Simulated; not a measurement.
# C$_{2}$H$_{7}$AlCl$_{2}$O (SMILES C[OH+][Al-]([CH3])([Cl])[Cl]): what the fields show

Input

```
crystal:
  periodic: [false, false, false]
  atoms:
    - {symbol: C, position_ang: [-1.719506, -2.305010, -1.741840]}
    - {symbol: C, position_ang: [0.141723, 1.314390, -1.836311]}
    - {symbol: Al, position_ang: [0.180602, -0.272221, -2.948751]}
    - {symbol: Cl, position_ang: [-0.211697, -0.103819, -5.057927]}
    - {symbol: Cl, position_ang: [1.567759, -1.825291, -2.459443]}
    - {symbol: O, position_ang: [-1.504347, -1.244131, -2.675163]}
    - {symbol: H, position_ang: [-1.453922, -1.917753, -0.751167]}
    - {symbol: H, position_ang: [-1.078638, -3.166199, -1.976746]}
    - {symbol: H, position_ang: [-2.781406, -2.584847, -1.748356]}
    - {symbol: H, position_ang: [-1.820513, -1.462911, -3.567179]}
    - {symbol: H, position_ang: [0.091065, 1.063469, -0.763979]}
    - {symbol: H, position_ang: [-0.718140, 1.959929, -2.077106]}
    - {symbol: H, position_ang: [1.054719, 1.914445, -1.982792]}
basis:
  gaussian: {orbitals: def2-SVPD}
hamiltonian: {xc: {name: PBE0}}
output: {forces: true, orbitals: {seedname: orbitals}}
```

Command:

```sh
dft run input.yaml --threads 2 --pin off --max-ram 6090MiB --events-out events.jsonl --progress --plain --runs-dir runs
```

Geometry: PBE0-D4/def2-SVP.

Theory: isolated molecule in a Gaussian basis; Kohn-Sham density functional theory, functional PBE0.

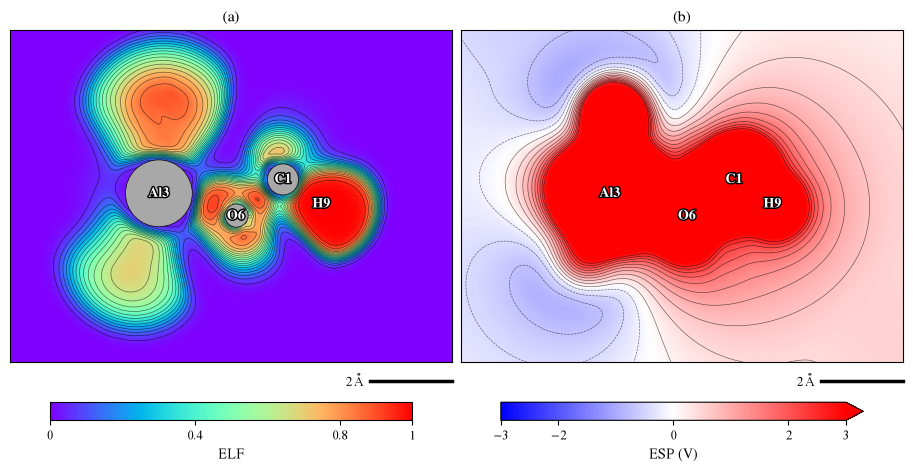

Figure 1. (a) ELF; (b) molecular electrostatic potential on the plane of atoms O6, C1 and H9. Grey discs cover the atomic cores in the ELF map.

> Interpret the plot.

The section cuts through C, Al, O and H sites.
C–O (1.43 Å): the ELF peaks at about 0.90 between the atoms: a polar covalent bond.
Al–O (1.96 Å): the ELF peaks at about 0.90 in the valence shell of O, 0.6 Å from its nucleus, and is about 0.50 at the midpoint.
C–H (1.10 Å): the ELF climbs to about 1 towards the hydrogen, as it does in any bond to H (an ordinary covalent bond to hydrogen).
The ELF also peaks beside Cl5, away from the bonds: lone-pair regions.
In this plane, outside the dense part of the molecule, the potential is most negative (−1.0 V) near Cl5, which lies off the plane.

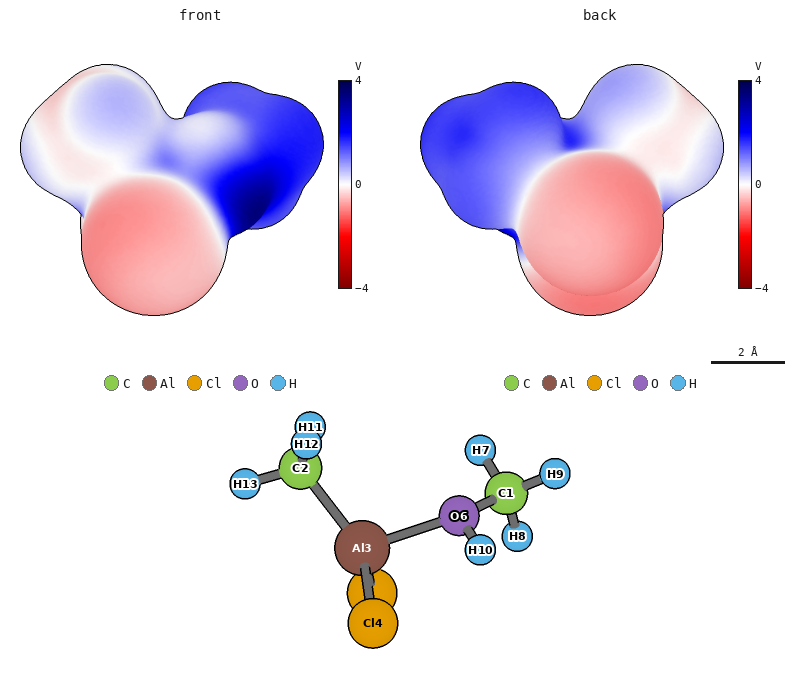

Figure 2. The molecular electrostatic potential painted on the density surface at 0.002 e/bohr³, seen from the front and from behind; red is negative and blue positive. The bare structure is drawn below in the same view.

> Describe the electrostatic potential map.

The most negative region (about −1.1 V) lies over Cl4 and Cl5, the most positive (about +3.4 V) over H10.

> How polar is the molecule by this calculation?

Its dipole moment is 5.16 D.

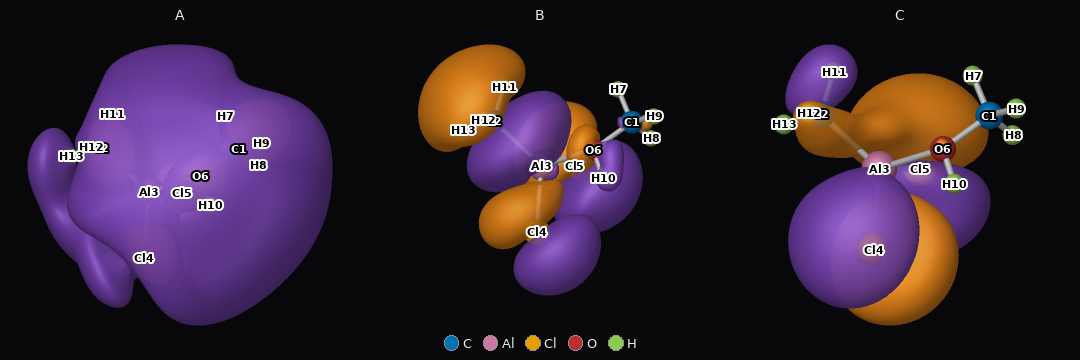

Figure 3. Three frontier orbitals at ±0.03 Å⁻³ᐟ² (orange and purple are the two phases), in no order.

> Order the three orbitals by energy and name them.

C is the HOMO−1 (−8.53 eV). Its weight (Hirshfeld) is mainly on Cl5 (about 45 %) and Cl4 (about 45 %); largely a combination of lone pairs on Cl5 and Cl4. B is the HOMO (−8.19 eV). By Hirshfeld shares it lies mainly on C2 (about 40 %), Cl5 (about 20 %), Al3 (about 15 %) and Cl4 (about 10 %). A is the LUMO (−0.47 eV). Its weight (Hirshfeld) is mainly on H10 (about 25 %), Al3 (about 20 %), C1 (about 10 %), H9 (about 10 %), O6 (about 10 %) and Cl4 (about 5 %).

> What is the HOMO–LUMO gap?

7.72 eV between the orbital energies.

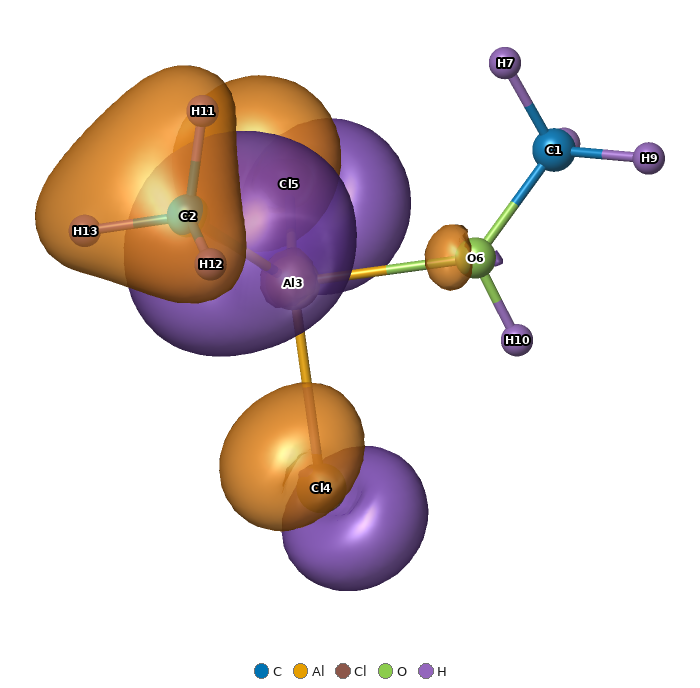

Figure 4. One frontier orbital at ±0.1 Å⁻³ᐟ² (orange and purple are the two phases), seen at a tilt.

> Which orbital is it: HOMO or LUMO?

The HOMO, at −8.19 eV. By Hirshfeld shares it lies mainly on C2 (about 40 %), Cl5 (about 20 %), Al3 (about 15 %) and Cl4 (about 10 %).

The run behind this (13 atoms in its input) needed 5.4 s of wall time on 2 threads of Intel Xeon 6975P-C (Granite Rapids). The host was shared with other jobs. The program was a development build.
